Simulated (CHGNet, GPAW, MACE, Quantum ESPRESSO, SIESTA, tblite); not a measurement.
**GPAW on random wurtzite alloy of AlN and GaN (72 atoms): settings against a plane-wave reference**

How do the settings of GPAW change the result for random wurtzite alloy of AlN and GaN (72 atoms)? A plane-wave run serves as the yardstick.

Calculated with GPAW 26.7.0; the method is named at each step.

### Step 1. Starting point

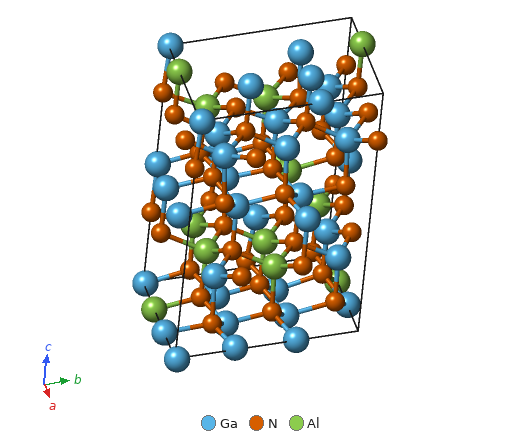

The cell as given, slightly off an axis (gallium blue, nitrogen orange, aluminium green). Bonds to atoms that aren't drawn are left out. Some periodic images of atoms are drawn too.

The cell holds 72 atoms: 27 Ga, 36 N and 9 Al. Its edges and angles: a = 9.509 Å, b = 9.509 Å, c = 10.268 Å, α = 90.0°, β = 90.0°, γ = 120.0°. It derives from AlN (wurtzite), repeated 3×3×2. Wurtzite AlN, 3 x 3 x 2 conventional cells, 27 of 36 Al sites given to Ga at random (x = 0.750), lattice by Vegard's rule (a = 3.17 Å, c = 5.134 Å); not relaxed, displaced by a Gaussian of 0.02 Å. Then every atom was moved at random, 0.05 Å r.m.s. a Cartesian component.

The yardstick, on the same geometry:

* method: Kohn-Sham DFT, PBE, SSSP efficiency 1.3.0 pseudopotentials, plane waves (Quantum ESPRESSO 7.5); sssp-pbe-1.3.0-efficiency, cutoffs 70/560 Ry, Γ point
* r.m.s. force component: 1.455 eV/Å
* longest force: 5.461 eV/Å
* pressure: 8.054 GPa
* gap (highest filled to lowest empty level): 2.236 eV
* time: 28 min on 1 thread of Intel Xeon Platinum 8488C (Sapphire Rapids), shared host
* CPU time: 28 min

### Step 2. PBE, LCAO dzp, h 0.18 Å

Method: Kohn-Sham DFT, PBE, PAW, atomic orbitals (dzp).

run.py reads:

```python
import numpy as np
from ase.io import read
from gpaw import GPAW, FermiDirac

atoms = read("structure.xyz")
atoms.calc = GPAW(
    mode="lcao",
    basis="dzp",
    h=0.18,
    xc="PBE",
    kpts={"size": (1, 1, 1), "gamma": True},
    occupations=FermiDirac(0.05),
    maxiter=200,
    symmetry={"point_group": False},
    txt="gpaw.txt",
)
energy = atoms.get_potential_energy(force_consistent=True)
forces = atoms.get_forces()
print(f"energy {energy:.6f} eV")
print("forces (eV/A)")
for i, (a, f) in enumerate(zip(atoms, forces)):
    print(f"{i:4d} {a.symbol:2s} {f[0]:10.5f} {f[1]:10.5f} {f[2]:10.5f}")
print(f"Fermi level {atoms.calc.get_fermi_level():.4f} eV")
for k in range(len(atoms.calc.get_ibz_k_points())):
    for s in range(atoms.calc.get_number_of_spins()):
        e = atoms.calc.get_eigenvalues(kpt=k, spin=s)
        n = np.searchsorted(e, atoms.calc.get_fermi_level())
        print(f"k {k} spin {s} levels about the Fermi level:", np.round(e[max(n - 6, 0):n], 4).tolist(), "|", np.round(e[n:n + 6], 4).tolist())
```

structure.xyz reads:

```xyz
72
Lattice="9.50940 0.00000 0.00000 -4.75470 8.23538 0.00000 0.00000 0.00000 10.26840" Properties=species:S:1:pos:R:3 pbc="T T T"
Ga -0.01612 0.09166 10.24335
N 0.00590 1.85741 0.66375
Al -0.05691 1.81911 2.58076
N 0.05729 0.01128 3.07097
Ga 0.02287 0.07815 5.14252
N -0.04717 1.75397 5.69742
Al -0.04313 1.86935 7.67481
N -4.72974 8.21487 8.22684
Ga 7.87255 2.70203 0.05843
N -1.64223 4.41589 0.61148
Ga -1.59306 4.62095 2.53547
N 7.93345 2.66587 3.13926
Ga -1.53410 2.80028 5.12681
N -1.50410 4.55120 5.74404
Al -1.63923 4.53061 7.68538
N 7.91634 2.74856 8.26011
Ga 6.29479 5.45734 10.26778
N -3.24366 7.38434 0.60594
Al -3.27780 7.41316 2.64298
N 6.32232 5.40406 3.21257
Ga 6.32232 5.40439 5.22487
N -3.23248 7.21576 5.86973
Ga -3.17029 7.32759 7.75839
N -3.11390 5.59075 8.33548
Al 3.25768 0.00568 10.24437
N 3.21860 1.86523 0.58571
Al 3.12859 1.92477 2.55909
N -1.64494 8.20623 3.22613
Ga -1.63994 8.22640 5.16716
N 3.24085 1.84135 5.78706
Ga 3.18484 1.86194 7.61196
N 3.14390 0.01334 8.35550
Ga 1.66167 2.80349 0.14283
N 1.56548 4.51933 0.71252
Al 1.59316 4.55095 2.57644
N 1.59753 2.79715 3.18094
Ga 1.46140 2.70252 5.18226
N 1.60172 4.54173 5.73511
Ga 1.51062 4.52279 7.76096
N 1.60386 2.77219 8.28044
Ga -0.02563 5.48237 10.24858
N -0.02354 7.34044 0.77629
Ga -0.11078 7.35568 2.57511
N 0.02116 5.51746 3.21853
Al 0.00266 5.49777 5.15433
N 0.00347 7.36927 5.84724
Ga 0.08059 7.25578 7.67070
N 0.11278 5.60368 8.33034
Ga 1.66491 8.22286 0.06603
N 6.36545 1.91613 0.53077
Ga 6.31771 1.81878 2.56772
N 1.62535 8.07990 3.18033
Ga 6.38865 0.08557 5.12280
N 6.29998 1.90978 5.71231
Ga 6.37505 1.70283 7.77944
N 6.32846 0.01573 8.34462
[... 12 atom lines left out ...]
Ga 3.28478 5.51976 5.20043
N 3.17771 7.35279 5.69639
Ga 3.14053 7.25282 7.64934
N 3.11110 5.45495 8.32182
```

The run is started by

```bash
OMP_NUM_THREADS=1 python run.py > output.txt
```

Output:

```text
energy -414.695360 eV
forces (eV/A)
   0 Ga    0.33002   -0.88082   -1.02867
   1 N     0.26414    0.75530    1.08983
   2 Al    1.49955    0.13492   -0.68490
   3 N    -2.61078    2.18069    2.09477
   4 Ga    0.37740   -5.30357   -1.98924
   5 N    -0.37981    3.28655    3.61207
   6 Al    1.09865   -1.03235    0.69789
   7 N    -2.60091    2.66546    0.91077
   8 Ga    4.32143   -0.49819   -2.94791
   9 N     0.60846    4.77785    0.16361
  10 Ga    0.71288   -0.82399    0.76480
  11 N     0.54775    0.97618    0.54307
  12 Ga   -1.92345   -1.43783   -1.28152
  13 N     0.39126    1.95167    1.97388
  14 Al    0.62915    1.16737    0.38343
  15 N     1.15770    0.60590    0.27702
  16 Ga    0.47964    1.43499    0.60333
  17 N     2.69424   -0.75183    1.38607
  18 Al    3.15753   -3.25461   -2.20785
  19 N    -1.50939    1.60976   -0.33905
  20 Ga    2.15729    1.27055   -2.10270
  21 N     0.58434    1.64308   -2.16441
  22 Ga    1.00499    1.33897   -0.11365
  23 N     0.09730   -4.76011   -0.33731
[...]
64 Ga   -2.43771    2.04448    0.33331
  65 N     2.32101   -2.73517   -1.18763
  66 Ga    5.86394   -3.56607   -0.30510
  67 N    -0.02117   -1.37142   -0.32704
  68 Ga   -3.83797    0.30394   -2.65192
  69 N     0.18306    0.42817    0.72138
  70 Ga    0.72875    1.12842    0.36329
  71 N     0.79768    0.11960   -0.09626
Fermi level 7.8467 eV
k 0 spin 0 levels about the Fermi level: [6.2313, 6.2532, 6.2948, 6.6219, 6.7038, 6.734] | [8.9491, 10.9824, 11.111, 11.1868, 11.2904, 11.3035]
```

gpaw.txt:

```text
Input parameters:
  mode=LCAO(),
  basis={'default': 'dzp'},
  h=0.18,
  kpts=MonkhorstPack(size=(1, 1, 1), gamma=True),
  maxiter=200,
  occupations=Occupations(name='fermi-dirac', width=0.05, fixmagmom=False),
  symmetry=Symmetry(point_group=False),
  xc=XC(name='PBE')
Unit cell  # Å
| periodic |         x |        y |         z |   lengths |     angles |
|----------|-----------|----------|-----------|-----------|------------|
|      yes |  9.509400 | 0.000000 |  0.000000 |  9.509400 |  90.000000 |
|      yes | -4.754700 | 8.235380 |  0.000000 |  9.509398 |  90.000000 |
|      yes |  0.000000 | 0.000000 | 10.268400 | 10.268400 | 120.000006 |
Number of symmetries: 1
Symmetry operations  # r_c * U_cc + t_c -> r_c
|   | kind |            matrix            |
|---|------|------------------------------|
| 0 |  E   |  1, 0, 0,  0, 1, 0,  0, 0, 1 |
BZ-sampling:
  Number of BZ points: 1
  Number of IBZ points: 1
  Monkhorst-Pack size: [1, 1, 1]
  Monkhorst-Pack shift: [0, 0, 0]
[... lines left out ...]
eigensolver:
density mixing:
  MSR1-Mixer
occupation numbers:
  Fermi-Dirac:
    width: 0.0500  # eV
FastPoissonSolver using
    Stencil: 8*3+1=25 point O(h^6) finite-difference Laplacian
xc functional:
  name: PBE with 2 nearest neighbor stencil
interpolation: tri-quintic # 5. degree polynomial
convergence criteria:
- Maximum [total energy] change in last 3 cyles: 0.0005 eV / valence electron
- Maximum integral of absolute [dens]ity change: 0.0001 electrons / valence electron
- Maximum integral of absolute [eigenst]ate change: 4e-08 eV^2 / valence electron
maximum number of iterations: 200
SCF iterations
|iter     |      energy | eigst |  dens |
|---------|-------------|-------|-------|
|iter:   1| -467.896732 |      c|       |
|iter:   2| -453.841211 |      c| -0.61 |
|iter:   3| -414.738233 |      c| -0.67 |
|iter:   4| -414.694757 |      c| -1.35 |
|iter:   5| -414.737018c|      c| -1.62 |
|iter:   6| -414.695721c|      c| -2.41 |
|iter:   7| -414.695490c|      c| -3.18 |
|iter:   8| -414.695385c|      c| -3.50 |
|iter:   9| -414.695361c|      c| -3.80 |
|iter:  10| -414.695360c|      c| -4.38c|
Converged in 10 steps
Energy contributions relative to reference atoms: (reference = -1540658.914818)
Energy contributions:
  Kinetic:        1622.467133
  Coulomb:       -1418.467933
  Zero:             20.755754
  External:          0.000000
  Xc:             -639.450314
  Entropy:          -0.000000
  Spinorbit:         0.000000
  ----------------------------
  Free energy:    -414.695360
  Extrapolated:   -414.695360
dipole moment: (-19.210629, -11.628909, -3.966849)  # |e|*Ang
Fermi level: 7.847
Eigenvalues  # (at kpt = [0.000, 0.000, 0.000])
| band index |      eig [eV] | occ [0-2] |
|------------|---------------|-----------|
|          0 |        -9.476 |     2.000 |
|        ... |               |           |
|        136 |         6.051 |     2.000 |
|        137 |         6.130 |     2.000 |
[...]
|        151 |        11.464 |     0.000 |
|        ... |               |           |
|        176 |        13.271 |     0.000 |
Gap: 2.215 eV
Transition (v -> c):
  (s=0, k=0, n=143, [0.00, 0.00, 0.00]) -> (s=0, k=0, n=144, [0.00, 0.00, 0.00])
No difference between direct/indirect transitions
```

Banners, paths, timers and routine set-up lines are dropped from the logs unmarked, and long logs keep their key lines alone; longer cuts are marked.

Compared with the plane-wave run:

```
r.m.s. force component                           : 1.951 eV/Å
r.m.s. difference of force components            : 544.7 meV/Å
longest difference of force vectors              : 2006 meV/Å
force difference over r.m.s. force               : 37.44 %
slope of forces against the reference's          : 1.329
correlation of force components                  : 0.9911
gap (highest filled to lowest empty level) : 2.215 eV
gap difference                                   : -0.0212 eV
```

This run lies far from the reference in forces at the same functional. Basis and potentials both differ; the latter hold 288 valence electrons against the reference's 558.

Length of the force difference by element (eV/Å):

```tsv
element	atoms	mean	most
Al	9	0.12	0.21
Ga	27	0.86	2.0
N	36	0.94	2.0
```

Levels nearest the highest filled one (eV from it): -0.50, -0.48, -0.44, -0.11, -0.03, 0.00, 2.22, 4.25, 4.38, 4.45, 4.56, 4.57.

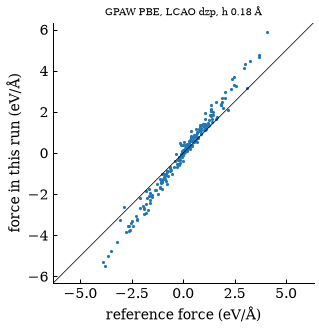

Force components against those of the reference; the line marks equality.

A closer look about Al45, one of the 9 Al atoms: 9 atoms, nearest first, numbered in the order of the input, with positions taken from that point.

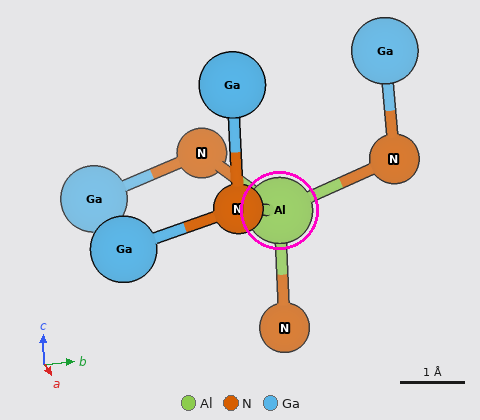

The atoms of the table, within 3.2 Å (arrows a, b, c point along x, y, z); some may hide others; the central atom is ringed.

```tsv
atom	x	y	z	distance (Å)	Fx	Fy	Fz (eV/Å)
Al45	0.00	0.00	0.00	0.00	1.10	0.78	-0.40
N14	-1.51	-0.95	0.59	1.87	0.39	1.95	1.97
N44	0.02	0.02	-1.94	1.94	0.41	-1.25	0.65
N38	1.60	-0.96	0.58	1.95	-1.01	1.36	0.36
N46	0.00	1.87	0.69	2.00	0.21	-1.39	-3.78
Ga47	0.08	1.76	2.52	3.07	-2.08	4.14	0.98
Ga13	-1.54	-2.70	-0.03	3.10	-1.92	-1.44	-1.28
Ga37	1.46	-2.80	0.03	3.15	3.27	1.31	-1.10
Ga39	1.51	-0.97	2.61	3.17	1.35	0.85	-2.27
```

Atoms are counted from 1 here, from 0 in the log.

Forces lie 37 % from the reference's.

### Step 3. PBE, LCAO dzp, h 0.18 Å, other mixer settings

Method: Kohn-Sham DFT, PBE, PAW, atomic orbitals (dzp).

Changes to run.py since step 2:

```diff
@@ -2,3 +2,4 @@
 from ase.io import read
-from gpaw import GPAW, FermiDirac
+from gpaw import GPAW, FermiDirac, Mixer
+from ase.parallel import parprint as print
 
@@ -12,2 +13,3 @@
     occupations=FermiDirac(0.05),
+    mixer=Mixer(0.1, 5, 50),
     maxiter=200,
```

structure.xyz is that of step 2.

The run is started by

```bash
OMP_NUM_THREADS=1 mpirun -np 2 gpaw python run.py > output.txt
```

Output:

```text
energy -414.695360 eV
forces (eV/A)
   0 Ga    0.32959   -0.88079   -1.02947
   1 N     0.26324    0.75599    1.09351
   2 Al    1.49885    0.13484   -0.68506
   3 N    -2.60249    2.18230    2.09457
   4 Ga    0.37753   -5.30383   -1.98898
   5 N    -0.37794    3.28513    3.61451
[...]
69 N     0.18403    0.42798    0.72164
  70 Ga    0.72902    1.12911    0.36412
  71 N     0.79799    0.11990   -0.09400
Fermi level 7.8542 eV
k 0 spin 0 levels about the Fermi level: [6.2312, 6.2532, 6.2948, 6.6219, 6.7037, 6.734] | [8.949, 10.9822, 11.111, 11.1867, 11.2903, 11.3035]
```

gpaw.txt:

```text
Input parameters:
  mode=LCAO(),
  basis={'default': 'dzp'},
  h=0.18,
  kpts=MonkhorstPack(size=(1, 1, 1), gamma=True),
  maxiter=200,
[... lines left out ...]
  occupations=Occupations(name='fermi-dirac', width=0.05, fixmagmom=False),
[... lines left out ...]
  Fermi-Dirac:
[... lines left out ...]
convergence criteria:
- Maximum [total energy] change in last 3 cyles: 0.0005 eV / valence electron
[... lines left out ...]
Converged in 15 steps
[... lines left out ...]
  Free energy:    -414.695360
[... lines left out ...]
Fermi level: 7.854
[... lines left out ...]
|        ... |               |           |
|        136 |         6.051 |     2.000 |
|        137 |         6.129 |     2.000 |
[...]
|        151 |        11.464 |     0.000 |
|        ... |               |           |
|        176 |        13.271 |     0.000 |
Gap: 2.215 eV
Transition (v -> c):
  (s=0, k=0, n=143, [0.00, 0.00, 0.00]) -> (s=0, k=0, n=144, [0.00, 0.00, 0.00])
No difference between direct/indirect transitions
```

Hardware: 2 MPI ranks.

Compared with the plane-wave run:

```yaml
r_m_s_force_component: 1.951 eV/Å
r_m_s_difference_of_force_components: 545.2 meV/Å
longest_difference_of_force_vectors: 2006 meV/Å
force_difference_over_r_m_s_force: 37.48 %
slope_of_forces_against_the_reference_s: 1.329
correlation_of_force_components: 0.9911
spacing_of_highest_filled_and_lowest_empty_level: 2.215 eV
gap_difference: -0.0213 eV
energy_less_the_same_level_run_s: 0 meV/atom
r_m_s_force_difference_from_the_same_level_run: 1.752 meV/Å
```

This run lies far from the reference in forces at the same functional. Basis and potentials both differ; the latter hold 288 valence electrons against the reference's 558.

Against the first run (37 %), the force difference from the reference is 37 % (15 SCF steps against 10): another solver or mixer reaches the same state.

### Step 4. RPBE, LCAO dzp, h 0.18 Å

Method: Kohn-Sham DFT, RPBE, PAW, atomic orbitals (dzp).

Changes to run.py since step 3:

```diff
@@ -2,4 +2,3 @@
 from ase.io import read
-from gpaw import GPAW, FermiDirac, Mixer
-from ase.parallel import parprint as print
+from gpaw import GPAW, FermiDirac
 
@@ -10,6 +9,5 @@
     h=0.18,
-    xc="PBE",
+    xc="RPBE",
     kpts={"size": (1, 1, 1), "gamma": True},
     occupations=FermiDirac(0.05),
-    mixer=Mixer(0.1, 5, 50),
     maxiter=200,
```

structure.xyz is that of step 3.

The run is started by

```bash
OMP_NUM_THREADS=1 python run.py > output.txt
```

Output:

```text
energy -384.294195 eV
forces (eV/A)
   0 Ga    0.32045   -0.87929   -1.06420
   1 N     0.27923    0.78160    1.11881
   2 Al    1.54042    0.14124   -0.67476
   3 N    -2.64799    2.20485    2.10176
   4 Ga    0.40618   -5.36373   -2.03500
   5 N    -0.40600    3.30335    3.68046
   6 Al    1.11513   -1.03051    0.70587
   7 N    -2.64183    2.72466    0.90027
   8 Ga    4.38535   -0.52481   -2.99844
   9 N     0.61864    4.82349    0.14951
  10 Ga    0.73651   -0.82419    0.77477
  11 N     0.57116    0.98462    0.53275
  12 Ga   -1.94042   -1.44943   -1.29153
  13 N     0.42539    1.99725    2.00659
  14 Al    0.65698    1.18649    0.39522
  15 N     1.19263    0.64176    0.27199
  16 Ga    0.50058    1.45031    0.63246
  17 N     2.76161   -0.75108    1.41621
  18 Al    3.21627   -3.31619   -2.23268
  19 N    -1.55017    1.66361   -0.35864
  20 Ga    2.20050    1.28065   -2.12116
  21 N     0.57747    1.64534   -2.19459
  22 Ga    1.02870    1.36631   -0.10232
  23 N     0.11956   -4.82307   -0.36096
[...]
64 Ga   -2.48437    2.09228    0.34666
  65 N     2.37313   -2.78551   -1.20484
  66 Ga    5.93663   -3.59621   -0.29252
  67 N    -0.02292   -1.40325   -0.34877
  68 Ga   -3.89098    0.30491   -2.67179
  69 N     0.18117    0.43380    0.70947
  70 Ga    0.73058    1.13909    0.36836
  71 N     0.80577    0.11409   -0.10575
Fermi level 8.0006 eV
k 0 spin 0 levels about the Fermi level: [6.3676, 6.3914, 6.4302, 6.7587, 6.8404, 6.8711] | [9.1055, 11.1617, 11.2974, 11.3724, 11.4731, 11.4865]
```

gpaw.txt:

```text
Input parameters:
  mode=LCAO(),
  basis={'default': 'dzp'},
  h=0.18,
  kpts=MonkhorstPack(size=(1, 1, 1), gamma=True),
  maxiter=200,
  occupations=Occupations(name='fermi-dirac', width=0.05, fixmagmom=False),
  symmetry=Symmetry(point_group=False),
  xc=XC(name='RPBE')
Unit cell  # Å
| periodic |         x |        y |         z |   lengths |     angles |
[... lines left out ...]
  Fermi-Dirac:
[... lines left out ...]
convergence criteria:
- Maximum [total energy] change in last 3 cyles: 0.0005 eV / valence electron
[... lines left out ...]
Converged in 10 steps
[... lines left out ...]
  Free energy:    -384.294195
  Extrapolated:   -384.294195
dipole moment: (-19.164620, -11.612461, -3.881789)  # |e|*Ang
Fermi level: 8.001
Eigenvalues  # (at kpt = [0.000, 0.000, 0.000])
| band index |      eig [eV] | occ [0-2] |
|------------|---------------|-----------|
|          0 |        -9.387 |     2.000 |
|        ... |               |           |
|        136 |         6.187 |     2.000 |
|        137 |         6.266 |     2.000 |
[...]
|        151 |        11.648 |     0.000 |
|        ... |               |           |
|        176 |        13.458 |     0.000 |
Gap: 2.234 eV
Transition (v -> c):
  (s=0, k=0, n=143, [0.00, 0.00, 0.00]) -> (s=0, k=0, n=144, [0.00, 0.00, 0.00])
No difference between direct/indirect transitions
```

Numbers from this run, and their distance from the reference:

```
r.m.s. force component                           : 1.979 eV/Å
r.m.s. difference of force components            : 573.4 meV/Å
longest difference of force vectors              : 2084 meV/Å
force difference over r.m.s. force               : 39.41 %
slope of forces against the reference's          : 1.347
correlation of force components                  : 0.9906
gap (highest filled to lowest empty level) : 2.234 eV
gap difference                                   : -0.0019 eV
```

Against the first run (37 %), the force difference from the reference is 39 %; the model has changed, so this is no error of the program alone.

(Part 1 of 2 ends here.)

[Also dropped from logs without a mark: logging warnings of Python, and SIESTA's first energy breakdown and zero terms.]

[Logs are printed without paths, hosts, clocks, repeated set-up lines and the standing remarks that a program may print on its own settings, such as how far it seeks lower states.]

[Hosts, paths, dates, database ids (printed as entryN), source tags and the programs' standing remarks are cut or masked in the printed files.]
